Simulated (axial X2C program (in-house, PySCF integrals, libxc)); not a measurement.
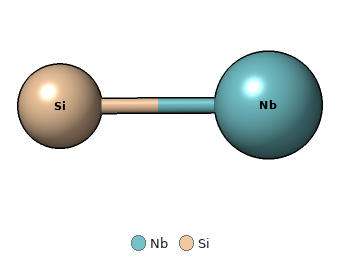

The molecule at the reference distance of 2.471 Å.

# Relativistic diatomic calculation for NbSi⁺

- system: NbSi⁺, single determinant with Ω = 2 (not the lowest found).
- method: PBE0, two-component X2C with atomic mean-field Coulomb and Gaunt terms, Nb dyall-cv3z, Si dyall-v3z (cores contracted) (axial X2C program (in-house, PySCF integrals, libxc))

## Key numbers

- outcome: converged
- hardware: 1 thread of Arm Neoverse V1, 24 GiB of memory available, shared host
- wall time: 24 s
- peak memory: 0.56 GiB

## Notes

Caveats: curve is not smooth near the minimum; 9 of the 10 points asked for were kept.

## The input
```
{"zs": [41, 14], "q": 1, "bas": ["dyall-cv3z", "dyall-v3z"], "levels": ["PBE0", "HF", "PBE"], "cc": true, "r0": 2.63, "thr": -1.0, "nmax": 90, "npts": 10, "nst": 2, "ntry": 6}
```

The line is the task of a batch: nuclear charges, charge, bases, the levels to run, a first guess of the distance and further settings. This report covers PBE0 with spin-orbit coupling. The log is that of the reference distance 2.471 Å, started from orbitals converged before.

Launched within a batch (the task file carries these settings):
```bash
python <driver script> task.json out
```

## The program's output
```
two-component X2C + atomic mean field  PBE0
basis functions 200  fitting functions 1001  grid points 5083
iter        total energy     max residual
   1      -4107.257711013     6.40e-05
   2      -4107.257711021     1.29e-05
converged
one-electron -5902.72208457  Coulomb 1814.51660046  exact exchange -34.47716156  xc functional -105.71963672  nuclear repulsion 122.92501783  atomic mean-field constant -1.78044647
```

## The points of the curve

```
R (Å)   E (hartree)  dipole (D; origin at the first atom, positive when the second is positive)  highest filled (eV)  lowest empty (eV)
2.150  −4107.241805                                                                        0.44               −11.09              −8.39
2.249  −4107.247277                                                                        0.70               −10.73              −8.70
2.323  −4107.253606                                                                        0.74               −10.66              −8.66
2.397  −4107.256866                                                                        0.87               −10.61              −8.60
2.471  −4107.257711                                                                        1.07               −10.59              −8.53
2.558  −4107.256353                                                                        1.36               −10.57              −8.43
2.644  −4107.253109                                                                        1.70               −10.55              −8.34
2.755  −4107.247039                                                                        2.17               −10.52              −8.21
2.891  −4107.237916                                                                        2.78               −10.48              −8.05
```

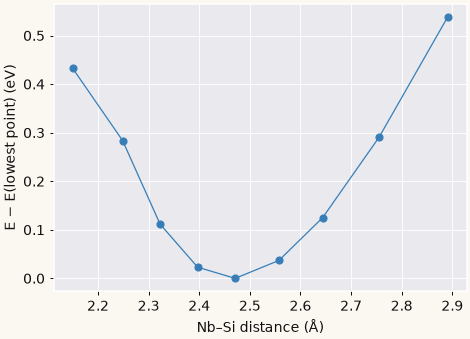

Energy at 9 bond lengths, for one set of occupations held fixed; the line joins the points. The lowest point is at 2.47 Å; the points are too few or too rough near it for spectroscopic constants. The lowest point lies 2.58 eV below Nb⁺ + Si.

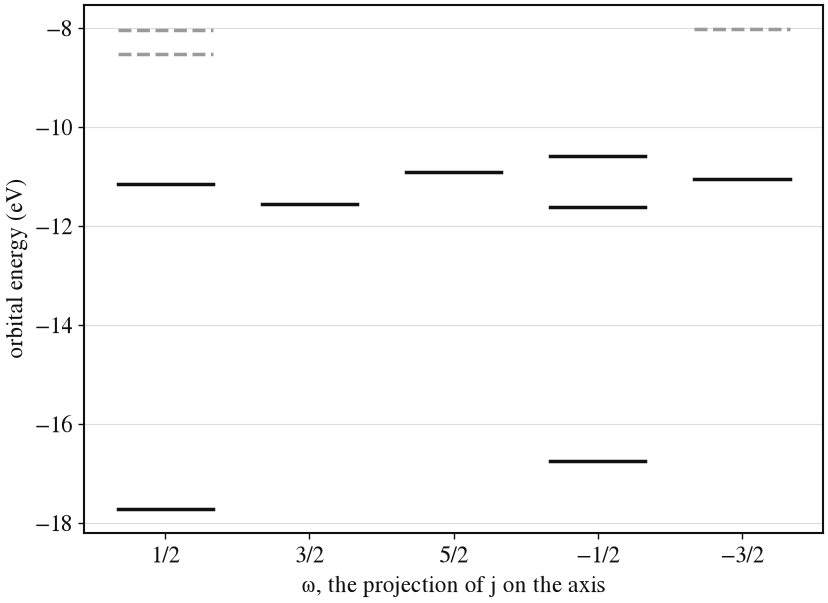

Orbital energies near the frontier at 2.47 Å, filled (solid) and empty (dashed). The highest filled spinor (−1/2; 61 % Si p, 22 % Nb d) lies at −10.59 eV, the lowest empty one (1/2; 47 % Nb s, 42 % Nb d) at −8.53 eV.
